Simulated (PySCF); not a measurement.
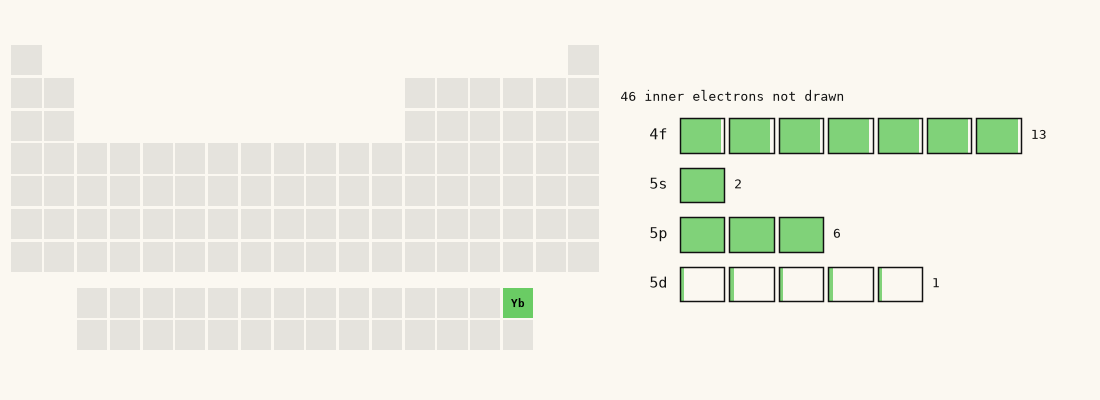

Fig. 1: Left, the place of ytterbium in the periodic table; right, the outer shells of the nominal configuration: a box for each of the 2l + 1 orbitals, shaded by the share of the shell that is filled, with the electron count at the right.

**Yb²⁺: atomic calculation**

System: Yb²⁺, configuration 1s2 2s2 2p6 3s2 3p6 3d10 4s2 4p6 4d10 4f13 5s2 5p6 5d1, multiplicity 3.
Method: unrestricted PW91, cc-pVTZ-X2C, spin-free X2C-1e, Gaussian nucleus (PySCF).

### Results in brief

| quantity | value |
| --- | --- |
| outcome | converged |
| total energy | −14060.1787 hartree |
| ⟨S²⟩ | 2.000 |
| ⟨L²⟩ | 18.01 |
| SCF iterations | 7 |
| hardware | 1 CPU thread, shared host |
| CPU time | 6.5 s (integrals apart) |

### Remarks

The driver held the occupations shell by shell, and empty s levels lie below the filled 5d. The script shown fixes the counts by irreducible representation only, so by itself it can fall to another configuration. This is not the ground configuration of the species. ⟨L²⟩ departs from that of the intended term, so the determinant mixes terms.

### Input file
```python
from pyscf import gto, scf, dft, mp, cc
import basis_set_exchange as bse
mol = gto.M(atom="Yb 0 0 0", charge=2, spin=2, symmetry="D2h",
            basis=gto.basis.parse(bse.get_basis("cc-pVTZ-X2C", elements=["Yb"], fmt="nwchem")),
            nucmod="G")
mf = dft.UKS(mol, xc="PW91,PW91").sfx2c1e()
mf.irrep_nelec = {'Ag': (10, 9), 'B1g': (2, 2), 'B2g': (2, 2), 'B3g': (2, 2), 'Au': (1, 1), 'B1u': (6, 5), 'B2u': (6, 6), 'B3u': (6, 6)}
mf.kernel()
```

The script is an equivalent of what the driver set up; the driver started from orbitals of its own, so the log can be shorter than this script's would be, and it computed the properties (radii, ⟨L²⟩, response) afterwards. It held the occupations shell by shell, which the script's counts by irreducible representation don't always enforce.

### Log (extracts)
```
damping factor = 0
level_shift factor = 0
DIIS = <class 'pyscf.scf.diis.CDIIS'>
diis_start_cycle = 1
diis_space = 10
diis_damp = 0
SCF conv_tol = 1e-09
SCF conv_tol_grad = None
number electrons alpha = 35  beta = 33
XC functionals = PW91,PW91
    J. P. Perdew. In P. Ziesche and H. Eschrig, editors, Proceedings of the 75. WE-Heraeus-Seminar and 21st Annual International Symposium on Electronic Structure of Solids, 11. Berlin, 1991. Akademie Verlag.
    J. P. Perdew, J. A. Chevary, S. H. Vosko, K. A. Jackson, M. R. Pederson, D. J. Singh, and C. Fiolhais.,  Phys. Rev. B 46, 6671 (1992)
    J. P. Perdew, J. A. Chevary, S. H. Vosko, K. A. Jackson, M. R. Pederson, D. J. Singh, and C. Fiolhais.,  Phys. Rev. B 48, 4978 (1993)
    J. P. Perdew. In P. Ziesche and H. Eschrig, editors, Proceedings of the 75. WE-Heraeus-Seminar and 21st Annual International Symposium on Electronic Structure of Solids, 11. Berlin, 1991. Akademie Verlag.
    J. P. Perdew, J. A. Chevary, S. H. Vosko, K. A. Jackson, M. R. Pederson, D. J. Singh, and C. Fiolhais.,  Phys. Rev. B 46, 6671 (1992)
    J. P. Perdew, J. A. Chevary, S. H. Vosko, K. A. Jackson, M. R. Pederson, D. J. Singh, and C. Fiolhais.,  Phys. Rev. B 48, 4978 (1993)
cycle= 1 E= -14060.1291804372  delta_E= -0.00682  |g|=  0.8  |ddm|= 0.299
cycle= 2 E= -14059.9161389694  delta_E= 0.213  |g|= 1.97  |ddm|= 0.417
cycle= 3 E= -14060.177721228  delta_E= -0.262  |g|= 0.0986  |ddm|= 0.275
cycle= 4 E= -14060.1786929257  delta_E= -0.000972  |g|= 0.00894  |ddm|= 0.0242
cycle= 5 E= -14060.1787023186  delta_E= -9.39e-06  |g|= 0.000551  |ddm|= 0.00433
cycle= 6 E= -14060.178702377  delta_E= -5.84e-08  |g|= 3.61e-05  |ddm|= 0.000348
cycle= 7 E= -14060.1787023762  delta_E= 7.6e-10  |g|= 1.44e-05  |ddm|= 0.000312
converged SCF energy = -14060.1787023762  <S^2> = 2.0003857  2S+1 = 3.0002571
```

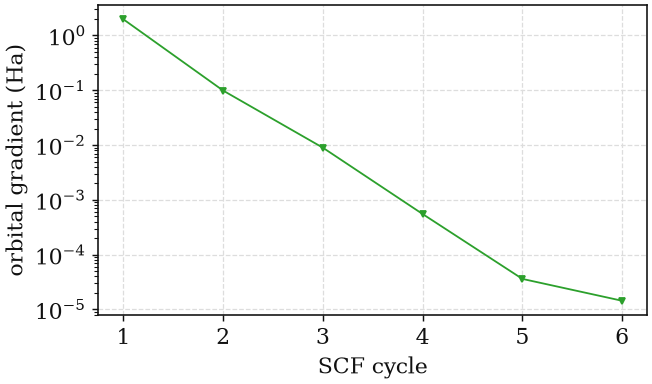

Fig. 2: Convergence: orbital gradient against the SCF cycle. The residual falls at every step. It goes from 2.0 to 1.4×10⁻⁵ in 6 steps.

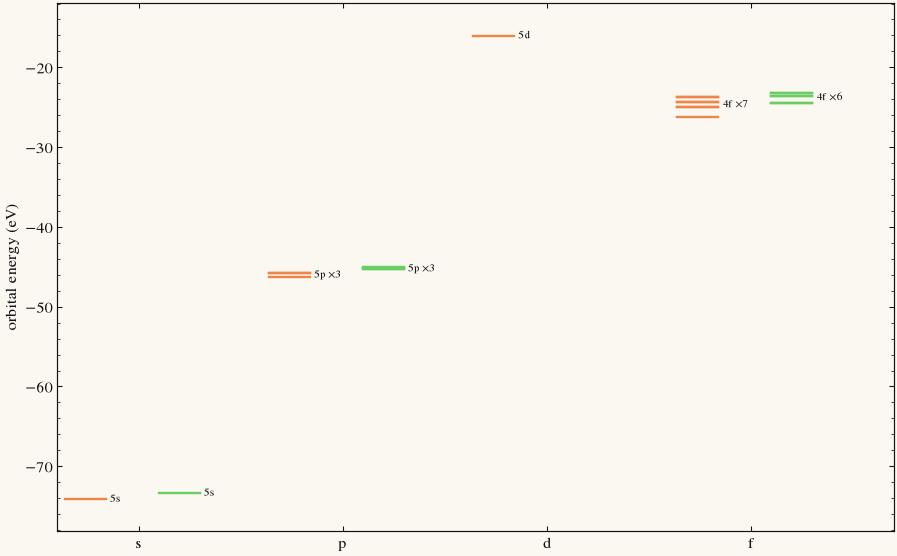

Fig. 3: Orbital energies of the mean field, from the top down to −74.1 eV, by angular momentum, α spin at the left of each column and β at the right; ×n counts the orbitals under one label. Empty levels that the record names by l alone aren't drawn. The highest filled orbital is 5d α at −16.0 eV, the lowest empty one f β at −23.3 eV.
